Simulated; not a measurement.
Cd: single-point calculation

System: Cd (Fm-3m, 1 atom in the cell).
Method: DFT, PBE, PAW with the program's default frozen-core files, scalar-relativistic, no spin polarisation.

Its volume is 0.50 times that of the source entry. It belongs to a series of runs on one base structure; here: volume scaled by 0.498, to set the pressure. Figures and captions count atoms from 1; the log counts them from 0 in places.

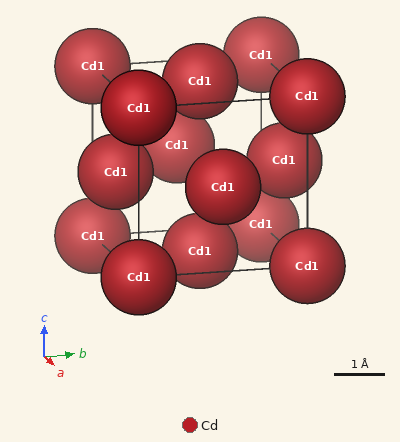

**Figure 1.** The structure as given in the input (spheres-only view of the cell 4 times as large as that of the calculation, set on its symmetry axes, seen slightly off an axis; atoms are numbered from 1 in the order of the input). An atom can appear more than once, as a periodic image.

### The input
```yaml
crystal:
  lattice:
    - [0.0, 1.7846499598, 1.7846499598]
    - [1.7846499598, 0.0, 1.7846499598]
    - [1.7846499598, 1.7846499598, 0.0]
  atoms:
    - { symbol: Cd, position: [0.0, 0.0, 0.0] }
kpoints:
  mp_grid: { grid: [18, 18, 18] }
scf:
  occupations: { method: fermi_dirac, width: 0.08 }
hamiltonian:
  xc: pbe
  pseudopotentials: { kind: paw }
output:
  forces: true
  stress: true
  eigenvalues: true
```

Launched with:
```bash
dft run input.yaml --threads 1 --pin off --max-ram 3584MiB --backend cpu --events-out ev --progress --plain --runs-dir out
```

### Log
```
Engine: dft, aarch64-unknown-linux-gnu
Pseudopotentials: kind: paw
Pseudopotential: Cd, paw, valence charge 20, recommended cutoff 420 eV (normal), Cd.paw
Functional definition: PBE
  parameter kappa = 0.804
  parameter beta = 0.06672455060314922
  exchange = pbe_x(kappa = kappa, mu = beta*pi^2/3)
  correlation = pbe_c(beta = beta)
Crystal: 1 atoms, lattice volume = 11.368 Å³
Basis set: ecut = 420 eV, 229 PW (Γ), exchange–correlation on 36×36×36 points (8 copies of the dense FFT grid, shifted against one another)
Bands: 14, of which v1, the nominal top of the filled ones, is band 10 counted from 1 (9 counted from 0)
Symmetry: 48 space group operations
Space group: Fm-3m (ITA 225), of the structure as read, at distance tolerance 2.2e-5 Å
k-points: 195 of 5832
Non-local potential: Cd, projectors of the file, l = 0: 3, l = 1: 2, l = 2: 2, l = 3: 1
PAW form: soft (Blöchl's): semilocal exchange-correlation on the pseudo side does not see the compensation charge
PAW one-centre angular grid: Cd, 590 points (default); XC on 64 Gauss nodes
Initial density: superposition of atomic densities (neutral atoms: chi_scale 0, normalization atom), corrected by the library's trained network
Initial wavefunctions: pseudopotential atomic-orbital guess
Functional: x = pbe(κ = 0.804, μ = 0.2195149727645171), c = pbe(β = 0.06672455060314922)
SCF iter   1: F=—  HF=-8250.855751 eV  |F-HF|=—  |Δ(HF+E_count)|=         —  Δρ=6.14e-3  dr2=2.65e-3  ethr=1.77e-3  ⟨swp⟩=4.9  Hψ=13294  notcnv=0
preconditioner: auto → none  [metal: Δε(μ)=0.190 eV  Ē_g=22.824 eV  σ=0.080 eV  W_gap=0.45  n_scr=0 (ndim 8)  ℏωp=38.2 eV  f_vac=0.000  D(μ)=0.24/eV (n_scr^D=0)]
SCF iter   2: F=—  HF=-8250.854613 eV  |F-HF|=—  |Δ(HF+E_count)|=   1.14e-3  Δρ=2.73e-3  dr2=5.19e-4  ethr=1.33e-5  ⟨swp⟩=2.6  Hψ=6082  notcnv=0
SCF iter   3: F=—  HF=-8250.854454 eV  |F-HF|=—  |Δ(HF+E_count)|=   1.59e-4  Δρ=1.03e-3  dr2=5.28e-5  ethr=2.59e-6  ⟨swp⟩=2.4  Hψ=4117  notcnv=0
SCF iter   4: F=—  HF=-8250.854497 eV  |F-HF|=—  |Δ(HF+E_count)|=   4.30e-5  Δρ=3.85e-4  dr2=1.18e-5  ethr=2.64e-7  ⟨swp⟩=2.0  Hψ=3894  notcnv=0
SCF iter   5: F=—  HF=-8250.854493 eV  |F-HF|=—  |Δ(HF+E_count)|=   4.23e-6  Δρ=9.88e-5  dr2=8.03e-7  ethr=5.91e-8  ⟨swp⟩=2.6  Hψ=4167  notcnv=0
SCF iter   6: F=-8250.854493 eV  HF=-8250.854493 eV  |F-HF|=5.46e-12  |Δ(HF+E_count)|=   2.87e-7  Δρ=4.48e-7  dr2=3.36e-12  ethr=5.00e-10  ⟨swp⟩=2.5  Hψ=9677  notcnv=0
SCF 1 converged in 6 iterations: F = -8250.854493 eV  dr2 = 3.36e-12
  greatest PAW one-centre occupation: 1.000 electrons in one spin orbital (limit 2), on the Cd atom at site 0 (counted from 0), in its partial waves of l = 0
```

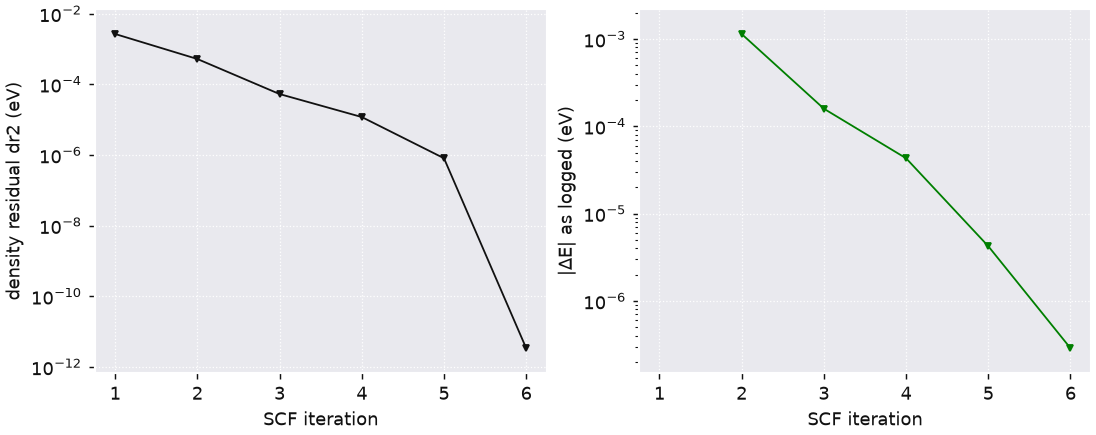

**Figure 2.** Convergence of the self-consistent field: density residual dr2 and size of the energy change against the SCF iteration. The residual falls at every step.

```
SCF converged after 6 iterations
Free energy (F): -8250.854493 eV
Harris-Foulkes:  -8250.854493 eV  (|F-HF|=5.46e-12)
Internal energy: -8250.849258 eV  (E = F + TS)
E sigma→0 (E₀):  -8250.851875 eV
Entropy (-TS):   -0.005235 eV (-5.235 meV/atom)
Fermi energy:    33.110880 eV
--- Per-component energies (eV) ---
  E_band       = -99.725213
  E_kinetic    = 519.407307
  E_local      = -1792.145544  (includes V_loc(G=0)·N_el)
  E_nonlocal   = 32.084536
  E_hartree    = 953.565199
  E_xc         = -183.716375
  E_vxc        = -231.279824  (∫ρ·V_xc dr)
  E_paw        = -4080.697745  (= ΣΔE_a)
  E_vpaw       = -534.922130  (= ΣTr[D̂ρ^β])
  E_aug_tail   = 0.000012  (compensation charges beyond the density's cutoff)
  E_ewald      = -3699.346646
  E_smearing   = -0.005235  (= −TS)
  E_closure    = -0.000000  (closes the sum)
  Σ components = -8250.854493   (vs F -8250.854493, Δ=0.00e0)
--- Forces (eV/Å), atoms counted from 1 ---
  atom   1  Cd    -0.00000000     0.00000000    -0.00000000
  max |Σ_I F_I| component: 2.88e-32 eV/Å
--- Stress (GPa, compression-positive) ---
      210.672784       0.000000       0.000000
        0.000000     210.672784       0.000000
        0.000000       0.000000     210.672784
  P = ⅓ Tr σ = 210.6728 GPa (2106.728 kbar)
--- Band table (eV; the first three rows and the last of 195) ---
  k-point 0: bands = ["-73.4518", "-34.2716", "-34.2716", "-34.2716", "16.6764", "19.4815", "19.4815", "19.4815", "21.1619", "21.1619", "44.8513", "50.5189", "50.5189", "50.5189"]
  k-point 1: bands = ["-73.4496", "-34.2873", "-34.2738", "-34.2738", "16.8089", "19.4463", "19.5247", "19.5247", "21.1438", "21.1438", "44.9674", "49.6894", "50.6620", "50.6620"]
  k-point 2: bands = ["-73.4432", "-34.3324", "-34.2802", "-34.2802", "17.1770", "19.3774", "19.6371", "19.6371", "21.1076", "21.1076", "45.2139", "47.9612", "51.0719", "51.0719"]
  k-point 194: bands = ["-73.3529", "-34.6352", "-34.5845", "-34.4668", "18.1028", "18.7204", "19.5706", "21.2273", "22.8100", "34.1699", "35.9764", "37.3364", "37.9552", "53.5540"]
```

### Key numbers

| quantity | value |
| --- | --- |
| outcome | converged |
| space group (tolerance 0.01 Å) | Fm-3m (225) |
| electrons treated | 20 |
| free energy | −8250.8545 eV |
| Fermi energy | 33.111 eV |
| pressure | 210.67 GPa |
| largest force (length of the vector) | under 0.001 eV/Å |
| hardware | 1 thread of Arm Neoverse V1, 24 GiB of memory available, shared host |
| wall time | 2 s |
| peak memory | 0.28 GiB |

### Remarks

The cell is under a pressure of 211 GPa at this level, so it is not at its equilibrium volume.
